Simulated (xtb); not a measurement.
# C2H4Br2Ge: geometry relaxation (part 1 of 3)

The run: geometry relaxation of C2H4Br2Ge, SMILES C=[CH][GeH]([Br])[Br]. Method and program: GFN1-xTB (xtb 6.7.1).

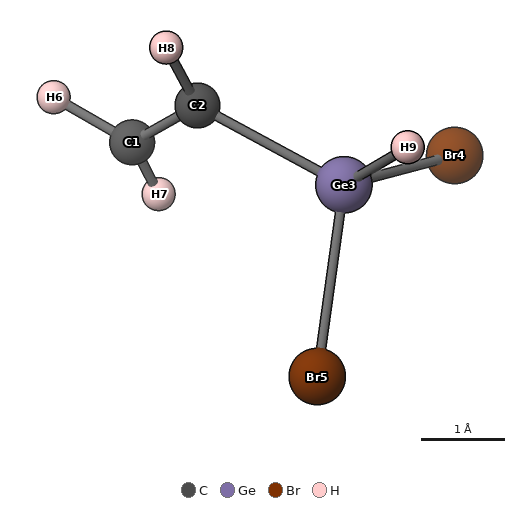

Figure 1. The structure as given in the input (ball-and-stick view, seen at a tilt; atoms are numbered from 1 in the order of the input). Sticks mark near contacts.

**Input (struc.xyz)**
```
9
start
C      1.348940    -0.593650    -0.727770
C      0.370720    -0.835940     0.232290
Ge    -1.084290     0.587180     0.474980
Br    -2.308850     0.707360    -1.473880
Br    -0.139660     2.712770     0.946230
H      2.106040    -1.393190    -0.704710
H      1.272430     0.124930    -1.296940
H      0.465270    -1.650480     0.985110
H     -2.068040     0.322350     1.668430
```

Run on 1 thread of Intel Xeon @ 2.70GHz, 189 GiB of memory available, shared host.

Launched with:
```bash
xtb struc.xyz --gfn 1 -o lax | tee struc.out
```

**Log**
```
* xtb version 6.7.1
   ID    Z sym.   atoms
    1    6 C      1, 2
    2   32 Ge     3
    3   35 Br     4, 5
    4    1 H      6-9

           -------------------------------------------------
          |                Calculation Setup                |
           -------------------------------------------------

          program call               : xtb struc.xyz --gfn 1 -o lax
          coordinate file            : struc.xyz
          omp threads                :                     1

           -------------------------------------------------
          |                 G F N 1 - x T B                 |
           -------------------------------------------------

      * Hamiltonian:
        H0-scaling (s, p, d)           1.850000    2.250000    2.000000
        zeta-weighting                 0.000000
      * Dispersion:
        s8                             2.400000
        a1                             0.630000
        a2                             5.000000
        s9                             0.000000
      * Repulsion:
        kExp                           1.500000
        rExp                           1.000000
      * Coulomb:
        alpha                          2.000000
        third order                    atomic
        anisotropic                    false
      * Halogen bond correction:
        rad-scale                      1.300000
        damping                        0.440000

          ...................................................
          :                      SETUP                      :
          :.................................................:
          :  # basis functions                  46          :
          :  # atomic orbitals                  43          :
          :  # shells                           21          :
          :  # electrons                        30          :
          :  # halogen bonds                     0          :
          :  max. iterations                   250          :
          :  Hamiltonian                  GFN1-xTB          :
          :  restarted?                      false          :
          :  GBSA solvation                  false          :
          :  PC potential                    false          :
          :  electronic temp.          300.0000000     K    :
          :  accuracy                    1.0000000          :
          :  -> integral cutoff          0.2500000E+02      :
          :  -> integral neglect         0.1000000E-07      :
          :  -> SCF convergence          0.1000000E-05 Eh   :
          :  -> wf. convergence          0.2000000E-04 e    :
          :  Broyden damping             0.4000000          :
          :  net charge                          0          :
          :  unpaired electrons                  0          :
          ...................................................

 iter      E             dE          RMSdq      gap      omega  full diag
   1    -15.7335900 -0.157336E+02  0.784E+00    3.15       0.0  T
   2    -15.2835481  0.450042E+00  0.604E+00    4.19       1.0  T
   3    -15.6190463 -0.335498E+00  0.485E+00    3.99       1.0  T
   4    -15.9083918 -0.289345E+00  0.165E+00    4.11       1.0  T
   5    -15.9804560 -0.720642E-01  0.413E-01    4.19       1.0  T
   6    -15.9821594 -0.170338E-02  0.220E-01    4.21       1.0  T
   7    -15.9825597 -0.400319E-03  0.105E-01    4.20       1.0  T
   8    -15.9827848 -0.225155E-03  0.189E-02    4.21       1.8  T
   9    -15.9827893 -0.450181E-05  0.254E-03    4.21      13.1  T
  10    -15.9827893 -0.139853E-07  0.213E-03    4.21      15.6  T
  11    -15.9827894 -0.478230E-07  0.386E-04    4.21      86.4  T
  12    -15.9827894 -0.140129E-08  0.822E-05    4.21     405.5  T
  13    -15.9827894 -0.143752E-09  0.890E-06    4.21    3744.1  T

   *** convergence criteria satisfied after 13 iterations ***

         #    Occupation            Energy/Eh            Energy/eV
      -------------------------------------------------------------
         1        2.0000           -0.7111971             -19.3527
       ...           ...                  ...                  ...
         9        2.0000           -0.4722823             -12.8515
        10        2.0000           -0.4629864             -12.5985
        11        2.0000           -0.4540100             -12.3542
        12        2.0000           -0.4437819             -12.0759
        13        2.0000           -0.4388453             -11.9416
        14        2.0000           -0.4375283             -11.9058
        15        2.0000           -0.4284385             -11.6584 (HOMO)
        16                         -0.2738620              -7.4522 (LUMO)
        17                         -0.2430392              -6.6134
        18                         -0.1756547              -4.7798
        19                         -0.1677530              -4.5648
        20                         -0.1586152              -4.3161
       ...                                ...                  ...
        43                          0.9172047              24.9584
      -------------------------------------------------------------
                  HL-Gap            0.1545765 Eh            4.2062 eV
             Fermi-level           -0.3511503 Eh           -9.5553 eV

 SCC (total)                   0 d,  0 h,  0 min,  0.012 sec
 SCC setup                      ...        0 min,  0.000 sec (  0.668%)
 Dispersion                     ...        0 min,  0.000 sec (  0.275%)
 classical contributions        ...        0 min,  0.000 sec (  0.103%)
 integral evaluation            ...        0 min,  0.003 sec ( 23.737%)
 iterations                     ...        0 min,  0.004 sec ( 32.802%)
 molecular gradient             ...        0 min,  0.005 sec ( 41.167%)
 printout                       ...        0 min,  0.000 sec (  1.191%)

         :::::::::::::::::::::::::::::::::::::::::::::::::::::
         ::                     SUMMARY                     ::
         :::::::::::::::::::::::::::::::::::::::::::::::::::::
         :: total energy             -15.843803080677 Eh    ::
         :: gradient norm              0.308634649945 Eh/a0 ::
         :: HOMO-LUMO gap              4.206240177410 eV    ::
         ::.................................................::
         :: SCC energy               -15.982789393362 Eh    ::
         :: -> electrostatic           0.007400619516 Eh    ::
         :: repulsion energy           0.143259450156 Eh    ::
         :: dispersion energy         -0.004273137471 Eh    ::
         :: halogen bond corr.         0.000000000000 Eh    ::
         :: add. restraining           0.000000000000 Eh    ::
         :: total charge              -0.000000000000 e     ::
         :::::::::::::::::::::::::::::::::::::::::::::::::::::

      -----------------------------------------------------------
     |                   =====================                   |
     |                        A N C O P T                        |
     |                   =====================                   |
     |               Approximate Normal Coordinate               |
     |                Rational Function Optimizer                |
      -----------------------------------------------------------
      -----------------------------------------------------------
     |                   =====================                   |
     |                        A N C O P T                        |
     |                   =====================                   |
     |               Approximate Normal Coordinate               |
     |                Rational Function Optimizer                |
      -----------------------------------------------------------

          ...................................................
          :                      SETUP                      :
          :.................................................:
          :   optimization level               lax          :
          :   max. optcycles                   200          :
          :   ANC micro-cycles                  20          :
          :   degrees of freedom                21          :
          :.................................................:
          :   RF solver                   davidson          :
          :   write xtbopt.log                true          :
          :   linear?                        false          :
          :   energy convergence         0.2000000E-04 Eh   :
          :   grad. convergence          0.2500000E-02 Eh/α :
          :   maxmium RF displ.          1.0000000          :
          :   Hlow (freq-cutoff)         0.1000000E-01      :
          :   Hmax (freq-cutoff)         5.0000000          :
          :   S6 in model hess.         20.0000000          :
          ...................................................

generating ANC from exact Hessian ...
Using Lindh-Hessian (1995)
 Shifting diagonal of input Hessian by    9.4143723354002500E-003
 Lowest  eigenvalues of input Hessian
    0.000000    0.000000    0.000000    0.000000    0.000000    0.000000
    0.010000    0.010362    0.010524    0.011105    0.012197    0.013499
    0.014809    0.021586    0.043509    0.050057    0.058966    0.077688
 Highest eigenvalues
    0.320991    0.369672    0.582616    0.944336    1.539194    1.827249

........................................................................
.............................. CYCLE    1 ..............................
........................................................................

 iter      E             dE          RMSdq      gap      omega  full diag
   1    -15.9827894 -0.159828E+02  0.427E-06    4.21       0.0  T
   2    -15.9827894  0.568434E-12  0.484E-06    4.21    6891.7  T
   3    -15.9827894 -0.708766E-12  0.236E-06    4.21   14126.5  T
     SCC iter.                  ...        0 min,  0.001 sec
     gradient                   ...        0 min,  0.005 sec
 * total energy  :   -15.8438031 Eh     change       -0.6643575E-12 Eh
   gradient norm :     0.3086346 Eh/α   predicted     0.0000000E+00 (-100.00%)
   displ. norm   :     0.3111244 α      lambda       -0.6430887E-01
   maximum displ.:     0.1761357 α      in ANC's #11, #21, #14, ...

........................................................................
.............................. CYCLE    2 ..............................
........................................................................

 iter      E             dE          RMSdq      gap      omega  full diag
   1    -16.0011877 -0.160012E+02  0.278E-01    4.56       0.0  T
   2    -16.0007508  0.436864E-03  0.273E-01    4.52       1.0  T
   3    -16.0020829 -0.133209E-02  0.115E-01    4.55       1.0  T
   4    -16.0022667 -0.183730E-03  0.902E-02    4.55       1.0  T
   5    -16.0024189 -0.152275E-03  0.145E-02    4.55       2.3  T
   6    -16.0024199 -0.957813E-06  0.222E-03    4.55      15.0  T
   7    -16.0024200 -0.583464E-07  0.360E-04    4.55      92.6  T
   8    -16.0024200 -0.235118E-08  0.801E-05    4.55     416.2  T
   9    -16.0024200 -0.312568E-10  0.217E-05    4.55    1537.8  T
     SCC iter.                  ...        0 min,  0.003 sec
     gradient                   ...        0 min,  0.007 sec
 * total energy  :   -15.8794558 Eh     change       -0.3565274E-01 Eh
   gradient norm :     0.0660724 Eh/α   predicted    -0.3526693E-01 (  -1.08%)
   displ. norm   :     0.3034156 α      lambda       -0.1006396E-01
   maximum displ.:     0.1611639 α      in ANC's #6, #13, #10, ...

........................................................................
.............................. CYCLE    3 ..............................
........................................................................

 iter      E             dE          RMSdq      gap      omega  full diag
   1    -16.0128082 -0.160128E+02  0.324E-01    4.65       0.0  T
   2    -16.0129291 -0.120906E-03  0.295E-01    4.54       1.0  T
   3    -16.0146438 -0.171473E-02  0.116E-01    4.63       1.0  T
   4    -16.0150283 -0.384515E-03  0.556E-02    4.62       1.0  T
   5    -16.0150772 -0.489233E-04  0.755E-03    4.62       4.4  T
   6    -16.0150772  0.580219E-07  0.253E-03    4.62      13.2  T
   7    -16.0150773 -0.118197E-06  0.773E-04    4.62      43.1  T
   8    -16.0150773 -0.147617E-07  0.460E-05    4.62     725.3  T
   9    -16.0150773 -0.879297E-11  0.169E-05    4.62    1971.1  T
     SCC iter.                  ...        0 min,  0.003 sec
     gradient                   ...        0 min,  0.005 sec
 * total energy  :   -15.8822221 Eh     change       -0.2766257E-02 Eh
   gradient norm :     0.0347454 Eh/α   predicted    -0.5495228E-02 (  98.65%)
   displ. norm   :     0.1907365 α      lambda       -0.5000921E-02
   maximum displ.:     0.1063329 α      in ANC's #13, #11, #6, ...

........................................................................
.............................. CYCLE    4 ..............................
........................................................................
```

Cost: the xtb run behind this (9 atoms in its input) needed 0.16 s on one thread of Intel Xeon at 2.7 GHz. The machine was shared with other jobs.
